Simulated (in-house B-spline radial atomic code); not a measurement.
The Po⁶⁵⁺ ion in the configuration [Ar] 3d1 (open shells shared over both j by 2j + 1). The calculation used an in-house B-spline radial code at this level: Dirac-Hartree-Fock, average of configuration, Fermi nucleus, basis-set limit.

Wanted: the large and small radial components of the 3p1/2 spinor.

The spinor has κ = 1: the large component has l = 1 and 1 radial node (r = 0.0648 bohr), the small one has l = 0. The small component carries 0.91 % of the norm; ⟨r⟩ = 0.149 bohr and the eigenvalue is −8315 eV.

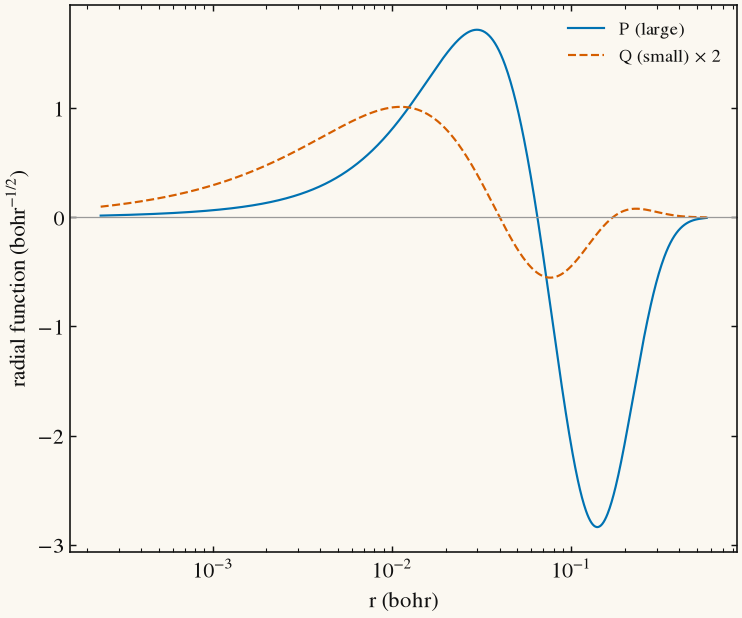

A run of the calculation behind this needed 0.61 s (wall time) on one thread (processor not recorded).
